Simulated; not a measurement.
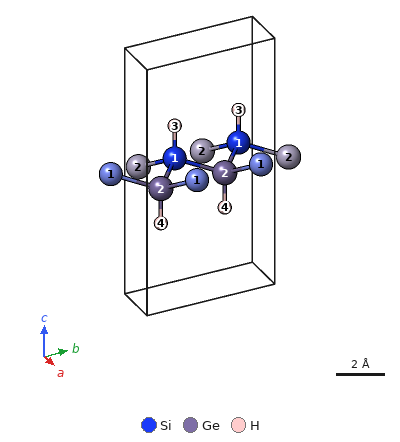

**Figure 1.** The input geometry (ball-and-stick view of the 1 × 2 repeat of the cell, with the vacuum cut short, seen slightly off an axis; neighbours outside the cell are drawn fainter; atoms are numbered from 1 in the order of the input). An atom can appear more than once, as a periodic image. Near neighbours in the periodic cell (some may lie outside the picture): Si has 3 Ge at 2.31 Å and 1 H at 1.42 Å; Ge has 1 H at 1.51 Å and 3 Si at 2.31 Å; H has 1 Si at 1.42 Å; H has 1 Ge at 1.51 Å.

**Geometry relaxation, with input and output: GeSiH$_{2}$ (part 1 of 2)**

- system: GeSiH$_{2}$ (slab, 4 atoms in the cell)
- method: DFT PBE+D3(BJ), scalar-relativistic, plane waves, PAW, no spin polarisation

It belongs to a series of runs on one base structure; here: sheet relaxed with its cell in the plane. Figures and captions count atoms from 1; the log counts them from 0 in places.

### Log
```
Engine: dft, aarch64-unknown-linux-gnu
Pseudopotentials: kind: paw
Pseudopotential: Si, paw, valence charge 4, recommended cutoff 420 eV (normal), Si.paw
Pseudopotential: Ge, paw, valence charge 14, recommended cutoff 420 eV (normal), Ge.paw
Pseudopotential: H, paw, valence charge 1, recommended cutoff 420 eV (normal), H.paw
Functional definition: PBE
  parameter kappa = 0.804
  parameter beta = 0.06672455060314922
  exchange = pbe_x(kappa = kappa, mu = beta*pi^2/3)
  correlation = pbe_c(beta = beta)
Crystal: 4 atoms, lattice volume = 267.416 Å³
Basis set: ecut = 600 eV, 8925 PW (Γ), exchange–correlation on 64×64×360 points (8 copies of the dense FFT grid, shifted against one another)
Bands: 14, of which v1, the nominal top of the filled ones, is band 10 counted from 1 (9 counted from 0)
Symmetry: 6 space group operations
Space group: P3m1 (ITA 156), of the structure as read, at distance tolerance 6.4e-5 Å
k-points: 19 of 144 (time reversal used)
Non-local potential: Si, projectors of the file, l = 0: 2, l = 1: 2, l = 2: 2
Non-local potential: Ge, projectors of the file, l = 0: 2, l = 1: 2, l = 2: 3, l = 3: 1
Non-local potential: H, projectors of the file, l = 0: 2, l = 1: 1
PAW form: soft (Blöchl's): semilocal exchange-correlation on the pseudo side does not see the compensation charge
PAW one-centre angular grid: Si, 110 points (default); XC on 64 Gauss nodes
PAW one-centre angular grid: Ge, 590 points (default); XC on 64 Gauss nodes
PAW one-centre angular grid: H, 110 points (default); XC on 64 Gauss nodes
Initial density: superposition of atomic densities (neutral atoms: chi_scale 0, normalization atom), corrected by the library's trained network
Initial wavefunctions: pseudopotential atomic-orbital guess
Functional: x = pbe(κ = 0.804, μ = 0.2195149727645171), c = pbe(β = 0.06672455060314922)
SCF iter   1: F=—  HF=-4962.411081 eV  |F-HF|=—  |Δ(HF+E_count)|=         —  Δρ=1.03e-3  dr2=1.75e-2  ethr=1.77e-3  p=0.033 e·Å  D=2.26e-2 V/Å  ΔV_dip=-0.49 eV  dr2_dipole=3.85e-3  V_vac-E_F(+/−)=3.45/3.94 eV  ⟨swp⟩=7.0  Hψ=1878  notcnv=0
efield: sawtooth ramp at fractional position 0.9800 (placed from the atoms, in the widest stretch of the axis that holds none; the zero of the levels goes with the place), width 0.0400; the density the first Hamiltonian is built on has a dipole p = 0.033 e·Å; the dipole correction subtracts the counter field D = 2.26e-2 V/Å, which shifts the + side's vacuum level by -0.49 eV against the − side's; the planar-averaged density in the ramp window peaks in size at 2.6e-6 e/Å³
preconditioner: auto → none  [insulator: Δε(μ)=2.123 eV  Ē_g=9.446 eV  σ=0.050 eV  W_gap=1.00  n_scr=12 (ndim 8)  ℏωp=7.2 eV  f_vac=0.735  D(μ)=0.00/eV (n_scr^D=0)  ε∞_Penn≈1.6]
SCF iter   2: F=—  HF=-4962.414840 eV  |F-HF|=—  |Δ(HF+E_count)|=   3.76e-3  Δρ=1.46e-3  dr2=3.35e-2  ethr=8.76e-5  p=-0.020 e·Å  D=-1.35e-2 V/Å  ΔV_dip=0.29 eV  dr2_dipole=5.88e-3  V_vac-E_F(+/−)=3.70/3.41 eV  ⟨swp⟩=3.8  Hψ=733  notcnv=0
SCF iter   3: F=—  HF=-4962.407785 eV  |F-HF|=—  |Δ(HF+E_count)|=   7.05e-3  Δρ=3.45e-4  dr2=4.41e-4  ethr=8.76e-5  p=0.009 e·Å  D=5.95e-3 V/Å  ΔV_dip=-0.13 eV  dr2_dipole=6.39e-5  V_vac-E_F(+/−)=3.49/3.62 eV  ⟨swp⟩=3.1  Hψ=452  notcnv=0
SCF iter   4: F=—  HF=-4962.408098 eV  |F-HF|=—  |Δ(HF+E_count)|=   3.13e-4  Δρ=1.39e-4  dr2=5.42e-5  ethr=2.20e-6  p=0.004 e·Å  D=2.87e-3 V/Å  ΔV_dip=-0.06 eV  dr2_dipole=1.90e-6  V_vac-E_F(+/−)=3.48/3.55 eV  ⟨swp⟩=2.0  Hψ=514  notcnv=0
SCF iter   5: F=—  HF=-4962.408101 eV  |F-HF|=—  |Δ(HF+E_count)|=   2.89e-6  Δρ=4.57e-5  dr2=4.35e-6  ethr=2.71e-7  p=0.004 e·Å  D=2.97e-3 V/Å  ΔV_dip=-0.06 eV  dr2_dipole=1.85e-7  V_vac-E_F(+/−)=3.47/3.54 eV  ⟨swp⟩=2.0  Hψ=463  notcnv=0
SCF iter   6: F=—  HF=-4962.408114 eV  |F-HF|=—  |Δ(HF+E_count)|=   1.36e-5  Δρ=1.39e-5  dr2=3.08e-7  ethr=2.17e-8  p=0.005 e·Å  D=3.19e-3 V/Å  ΔV_dip=-0.07 eV  dr2_dipole=8.31e-9  V_vac-E_F(+/−)=3.47/3.53 eV  ⟨swp⟩=2.0  Hψ=449  notcnv=0
iter 7 did not close the SCF: its close was put off until two iterations running show no level that it waits for move by more than its bar (scf_convergence_deferred on its scf_iter line)
SCF iter   7: F=-4962.408115 eV  HF=-4962.408115 eV  |F-HF|=1.72e-8  |Δ(HF+E_count)|=   6.61e-7  Δρ=3.15e-6  dr2=1.45e-8  ethr=5.00e-10  p=0.005 e·Å  D=3.15e-3 V/Å  ΔV_dip=-0.07 eV  dr2_dipole=5.36e-11  V_vac-E_F(+/−)=3.47/3.53 eV  ⟨swp⟩=9.0  Hψ=1480  notcnv=0
iter 8 did not close the SCF: its close was put off until two iterations running show no level that it waits for move by more than its bar (scf_convergence_deferred on its scf_iter line)
SCF iter   8: F=-4962.408115 eV  HF=-4962.408115 eV  |F-HF|=2.99e-9  |Δ(HF+E_count)|=   2.61e-8  Δρ=4.76e-7  dr2=4.34e-10  ethr=7.25e-11  p=0.005 e·Å  D=3.15e-3 V/Å  ΔV_dip=-0.07 eV  dr2_dipole=2.53e-14  V_vac-E_F(+/−)=3.47/3.53 eV  ⟨swp⟩=3.5  Hψ=1061  notcnv=0
SCF iter   9: F=-4962.408115 eV  HF=-4962.408115 eV  |F-HF|=2.81e-10  |Δ(HF+E_count)|=   2.87e-9  Δρ=1.03e-7  dr2=4.01e-11  ethr=2.17e-12  p=0.005 e·Å  D=3.15e-3 V/Å  ΔV_dip=-0.07 eV  dr2_dipole=8.95e-13  V_vac-E_F(+/−)=3.47/3.53 eV  ⟨swp⟩=1.4  Hψ=764  notcnv=0
SCF 1 converged in 9 iterations: F = -4962.408115 eV  dr2 = 4.01e-11
  greatest PAW one-centre occupation: 0.998 electrons in one spin orbital (limit 2), on the Ge atom at site 1 (counted from 0), in its partial waves of l = 2
relax step   1: F+E_penalty+E_count = -4962.40811514 eV  Δ(F+E_penalty+E_count) = +0.000e0 eV  max|allowed force component| = 1.539e0 eV/Å  Δτ_max = 0.0000 Å  P = +1.876 GPa  Ω = 267.416 Å³  fix = [c, alpha, beta]  reactions: c +2.001 GPa  (9 SCF iters, dr2 threshold 1.00e-7 eV, accepted)
Crystal: 4 atoms, lattice volume = 282.272 Å³
Basis set: ecut = 600 eV, 9429 PW (Γ), exchange–correlation on 64×64×360 points (8 copies of the dense FFT grid, shifted against one another)
Initial density: handed on by an earlier stage of this run
Initial wavefunctions: those handed on with the density
iter 1 solved again at ethr=1.39e-4 eV; its pass at ethr=3.10e-3 eV (dr2=2.78e-2 eV) is discarded
SCF iter   1: F=—  HF=-4962.580154 eV  |F-HF|=—  |Δ(HF+E_count)|=         —  Δρ=2.56e-3  dr2=2.80e-2  ethr=1.39e-4  p=0.005 e·Å  D=3.15e-3 V/Å  ΔV_dip=-0.07 eV  dr2_dipole=7.88e-5  V_vac-E_F(+/−)=3.43/3.50 eV  ⟨swp⟩=1.1  Hψ=2028  notcnv=0
efield: sawtooth ramp at fractional position 0.9800 (handed on by an earlier solve), width 0.0400; the density the first Hamiltonian is built on has a dipole p = 0.005 e·Å; the dipole correction subtracts the counter field D = 3.15e-3 V/Å, which shifts the + side's vacuum level by -0.07 eV against the − side's; the planar-averaged density in the ramp window peaks in size at 1.1e-6 e/Å³
preconditioner: auto → none  [insulator: Δε(μ)=2.097 eV  Ē_g=9.154 eV  σ=0.050 eV  W_gap=1.00  n_scr=12 (ndim 8)  ℏωp=7.0 eV  f_vac=0.743  D(μ)=0.00/eV (n_scr^D=0)  ε∞_Penn≈1.6]
SCF iter   2: F=—  HF=-4962.572066 eV  |F-HF|=—  |Δ(HF+E_count)|=   8.09e-3  Δρ=1.05e-3  dr2=5.07e-3  ethr=1.39e-4  p=0.013 e·Å  D=8.18e-3 V/Å  ΔV_dip=-0.18 eV  dr2_dipole=5.57e-4  V_vac-E_F(+/−)=3.67/3.85 eV  ⟨swp⟩=2.8  Hψ=441  notcnv=0
SCF iter   3: F=—  HF=-4962.572607 eV  |F-HF|=—  |Δ(HF+E_count)|=   5.41e-4  Δρ=6.92e-4  dr2=6.97e-3  ethr=2.53e-5  p=-0.009 e·Å  D=-5.92e-3 V/Å  ΔV_dip=0.13 eV  dr2_dipole=1.28e-3  V_vac-E_F(+/−)=3.85/3.72 eV  ⟨swp⟩=3.0  Hψ=481  notcnv=0
SCF iter   4: F=—  HF=-4962.571119 eV  |F-HF|=—  |Δ(HF+E_count)|=   1.49e-3  Δρ=2.06e-4  dr2=1.55e-4  ethr=2.53e-5  p=0.005 e·Å  D=3.05e-3 V/Å  ΔV_dip=-0.07 eV  dr2_dipole=1.29e-5  V_vac-E_F(+/−)=3.77/3.83 eV  ⟨swp⟩=2.1  Hψ=398  notcnv=0
SCF iter   5: F=—  HF=-4962.571149 eV  |F-HF|=—  |Δ(HF+E_count)|=   2.98e-5  Δρ=6.71e-5  dr2=7.47e-6  ethr=7.76e-7  p=0.004 e·Å  D=2.28e-3 V/Å  ΔV_dip=-0.05 eV  dr2_dipole=6.37e-10  V_vac-E_F(+/−)=3.78/3.83 eV  ⟨swp⟩=2.0  Hψ=350  notcnv=0
SCF iter   6: F=—  HF=-4962.571155 eV  |F-HF|=—  |Δ(HF+E_count)|=   6.53e-6  Δρ=1.76e-5  dr2=5.51e-7  ethr=3.73e-8  p=0.004 e·Å  D=2.30e-3 V/Å  ΔV_dip=-0.05 eV  dr2_dipole=7.67e-10  V_vac-E_F(+/−)=3.78/3.83 eV  ⟨swp⟩=3.0  Hψ=459  notcnv=0
SCF iter   7: F=-4962.571156 eV  HF=-4962.571156 eV  |F-HF|=2.04e-8  |Δ(HF+E_count)|=   2.04e-7  Δρ=3.45e-6  dr2=2.27e-8  ethr=2.00e-9  p=0.004 e·Å  D=2.32e-3 V/Å  ΔV_dip=-0.05 eV  dr2_dipole=8.81e-14  V_vac-E_F(+/−)=3.78/3.83 eV  ⟨swp⟩=7.1  Hψ=1396  notcnv=0
the search or the solves at the SCF's close seem to have found levels that the self-consistency loop had missed (the run counts 1). By its estimate they hold under 1e-12 electrons; where the run keeps them, the occupations were computed again with them
SCF 2 converged in 7 iterations: F = -4962.571156 eV  dr2 = 2.27e-8
relax step   2: F+E_penalty+E_count = -4962.57115564 eV  Δ(F+E_penalty+E_count) = -1.630e-1 eV  max|allowed force component| = 5.496e-1 eV/Å  Δτ_max = 0.0275 Å  P = +0.687 GPa  Ω = 282.272 Å³  energy of the carried Pulay correction = -5.347e-5 eV  fix = [c, alpha, beta]  reactions: c +0.693 GPa  (7 SCF iters, dr2 threshold 4.00e-7 eV, accepted)
Crystal: 4 atoms, lattice volume = 291.166 Å³
Basis set: ecut = 600 eV, 9693 PW (Γ), exchange–correlation on 64×64×360 points (8 copies of the dense FFT grid, shifted against one another)
iter 1 solved again at ethr=4.47e-5 eV; its pass at ethr=3.10e-3 eV (dr2=8.94e-3 eV) is discarded
SCF iter   1: F=—  HF=-4962.603938 eV  |F-HF|=—  |Δ(HF+E_count)|=         —  Δρ=1.48e-3  dr2=9.01e-3  ethr=4.47e-5  p=0.004 e·Å  D=2.32e-3 V/Å  ΔV_dip=-0.05 eV  dr2_dipole=1.70e-5  V_vac-E_F(+/−)=3.81/3.87 eV  ⟨swp⟩=1.1  Hψ=2101  notcnv=0
efield: sawtooth ramp at fractional position 0.9800 (handed on by an earlier solve), width 0.0400; the density the first Hamiltonian is built on has a dipole p = 0.004 e·Å; the dipole correction subtracts the counter field D = 2.32e-3 V/Å, which shifts the + side's vacuum level by -0.05 eV against the − side's; the planar-averaged density in the ramp window peaks in size at 1.1e-6 e/Å³
preconditioner: auto → none  [insulator: Δε(μ)=1.914 eV  Ē_g=9.049 eV  σ=0.050 eV  W_gap=1.00  n_scr=12 (ndim 8)  ℏωp=6.9 eV  f_vac=0.740  D(μ)=0.00/eV (n_scr^D=0)  ε∞_Penn≈1.6]
SCF iter   2: F=—  HF=-4962.601391 eV  |F-HF|=—  |Δ(HF+E_count)|=   2.55e-3  Δρ=5.60e-4  dr2=1.43e-3  ethr=4.47e-5  p=0.007 e·Å  D=4.62e-3 V/Å  ΔV_dip=-0.10 eV  dr2_dipole=1.45e-4  V_vac-E_F(+/−)=3.94/4.04 eV  ⟨swp⟩=2.0  Hψ=401  notcnv=0
SCF iter   3: F=—  HF=-4962.601557 eV  |F-HF|=—  |Δ(HF+E_count)|=   1.66e-4  Δρ=3.69e-4  dr2=1.92e-3  ethr=7.15e-6  p=-0.004 e·Å  D=-2.66e-3 V/Å  ΔV_dip=0.06 eV  dr2_dipole=3.56e-4  V_vac-E_F(+/−)=4.03/3.97 eV  ⟨swp⟩=2.1  Hψ=425  notcnv=0
SCF iter   4: F=—  HF=-4962.601150 eV  |F-HF|=—  |Δ(HF+E_count)|=   4.07e-4  Δρ=1.15e-4  dr2=5.04e-5  ethr=7.15e-6  p=0.003 e·Å  D=2.08e-3 V/Å  ΔV_dip=-0.05 eV  dr2_dipole=4.61e-6  V_vac-E_F(+/−)=3.98/4.03 eV  ⟨swp⟩=1.8  Hψ=308  notcnv=0
SCF iter   5: F=—  HF=-4962.601174 eV  |F-HF|=—  |Δ(HF+E_count)|=   2.42e-5  Δρ=3.97e-5  dr2=2.75e-6  ethr=2.52e-7  p=0.003 e·Å  D=1.61e-3 V/Å  ΔV_dip=-0.04 eV  dr2_dipole=7.06e-10  V_vac-E_F(+/−)=3.99/4.02 eV  ⟨swp⟩=2.0  Hψ=327  notcnv=0
SCF iter   6: F=-4962.601176 eV  HF=-4962.601176 eV  |F-HF|=1.07e-7  |Δ(HF+E_count)|=   2.45e-6  Δρ=9.11e-6  dr2=1.79e-7  ethr=2.00e-9  p=0.003 e·Å  D=1.63e-3 V/Å  ΔV_dip=-0.04 eV  dr2_dipole=2.28e-10  V_vac-E_F(+/−)=3.99/4.02 eV  ⟨swp⟩=7.8  Hψ=1473  notcnv=0
SCF 3 converged in 6 iterations: F = -4962.601176 eV  dr2 = 1.79e-7
relax step   3: F+E_penalty+E_count = -4962.60117639 eV  Δ(F+E_penalty+E_count) = -3.002e-2 eV  max|allowed force component| = 9.747e-2 eV/Å  Δτ_max = 0.0214 Å  P = +0.083 GPa  Ω = 291.166 Å³  energy of the carried Pulay correction = -8.413e-5 eV  fix = [c, alpha, beta]  reactions: c +0.075 GPa  (6 SCF iters, dr2 threshold 4.00e-7 eV, accepted)
Crystal: 4 atoms, lattice volume = 293.394 Å³
Basis set: ecut = 600 eV, 9741 PW (Γ), exchange–correlation on 64×64×360 points (8 copies of the dense FFT grid, shifted against one another)
iter 1 solved again at ethr=3.10e-6 eV; its pass at ethr=3.10e-3 eV (dr2=6.19e-4 eV) is discarded
SCF iter   1: F=—  HF=-4962.601678 eV  |F-HF|=—  |Δ(HF+E_count)|=         —  Δρ=4.70e-4  dr2=6.27e-4  ethr=3.10e-6  p=0.003 e·Å  D=1.63e-3 V/Å  ΔV_dip=-0.04 eV  dr2_dipole=1.26e-7  V_vac-E_F(+/−)=4.04/4.08 eV  ⟨swp⟩=2.0  Hψ=2006  notcnv=0
efield: sawtooth ramp at fractional position 0.9800 (handed on by an earlier solve), width 0.0400; the density the first Hamiltonian is built on has a dipole p = 0.003 e·Å; the dipole correction subtracts the counter field D = 1.63e-3 V/Å, which shifts the + side's vacuum level by -0.04 eV against the − side's; the planar-averaged density in the ramp window peaks in size at 1.1e-6 e/Å³
preconditioner: auto → none  [insulator: Δε(μ)=1.869 eV  Ē_g=9.070 eV  σ=0.050 eV  W_gap=1.00  n_scr=12 (ndim 8)  ℏωp=6.9 eV  f_vac=0.739  D(μ)=0.00/eV (n_scr^D=0)  ε∞_Penn≈1.6]
SCF iter   2: F=—  HF=-4962.601510 eV  |F-HF|=—  |Δ(HF+E_count)|=   1.68e-4  Δρ=2.34e-4  dr2=1.10e-4  ethr=3.10e-6  p=0.003 e·Å  D=1.83e-3 V/Å  ΔV_dip=-0.04 eV  dr2_dipole=2.46e-6  V_vac-E_F(+/−)=4.08/4.12 eV  ⟨swp⟩=2.0  Hψ=322  notcnv=0
SCF iter   3: F=—  HF=-4962.601540 eV  |F-HF|=—  |Δ(HF+E_count)|=   3.06e-5  Δρ=8.73e-5  dr2=1.31e-4  ethr=5.52e-7  p=0.000 e·Å  D=2.78e-4 V/Å  ΔV_dip=-0.01 eV  dr2_dipole=2.40e-5  V_vac-E_F(+/−)=4.11/4.11 eV  ⟨swp⟩=2.0  Hψ=341  notcnv=0
SCF iter   4: F=—  HF=-4962.601515 eV  |F-HF|=—  |Δ(HF+E_count)|=   2.54e-5  Δρ=3.40e-5  dr2=1.75e-5  ethr=5.52e-7  p=0.003 e·Å  D=1.81e-3 V/Å  ΔV_dip=-0.04 eV  dr2_dipole=3.27e-6  V_vac-E_F(+/−)=4.09/4.13 eV  ⟨swp⟩=2.0  Hψ=316  notcnv=0
SCF iter   5: F=—  HF=-4962.601511 eV  |F-HF|=—  |Δ(HF+E_count)|=   3.88e-6  Δρ=1.05e-5  dr2=4.22e-7  ethr=8.76e-8  p=0.002 e·Å  D=1.44e-3 V/Å  ΔV_dip=-0.03 eV  dr2_dipole=6.13e-8  V_vac-E_F(+/−)=4.10/4.13 eV  ⟨swp⟩=1.8  Hψ=295  notcnv=0
SCF iter   6: F=-4962.601511 eV  HF=-4962.601511 eV  |F-HF|=1.63e-8  |Δ(HF+E_count)|=   2.26e-9  Δρ=2.91e-6  dr2=1.96e-8  ethr=2.00e-9  p=0.002 e·Å  D=1.39e-3 V/Å  ΔV_dip=-0.03 eV  dr2_dipole=4.11e-10  V_vac-E_F(+/−)=4.10/4.13 eV  ⟨swp⟩=6.8  Hψ=1318  notcnv=0
the search or the solves at the SCF's close seem to have found levels that the self-consistency loop had missed (the run counts 1). By its estimate they hold under 1e-12 electrons; where the run keeps them, the occupations were computed again with them
SCF 4 converged in 6 iterations: F = -4962.601511 eV  dr2 = 1.96e-8
relax step   4: F+E_penalty+E_count = -4962.60151096 eV  Δ(F+E_penalty+E_count) = -3.346e-4 eV  max|allowed force component| = 7.435e-2 eV/Å  Δτ_max = 0.0102 Å  P = +0.019 GPa  Ω = 293.394 Å³  energy of the carried Pulay correction = -9.165e-5 eV  fix = [c, alpha, beta]  reactions: c +0.037 GPa  (6 SCF iters, dr2 threshold 4.00e-7 eV, accepted)
Crystal: 4 atoms, lattice volume = 293.032 Å³
iter 1 solved again at ethr=1.21e-6 eV; its pass at ethr=3.10e-3 eV (dr2=2.41e-4 eV) is discarded
```

Cost: the run behind this (4 atoms in its input) took 21 s of wall time on 4 threads of Arm Neoverse V2, with a peak memory of 0.74 GiB. Command: `dft run input.yaml --threads 4 --pin off --max-ram 8847MiB --backend cpu --events-out ev --progress --plain --runs-dir out`. The host was shared with other jobs. The program was a development build.
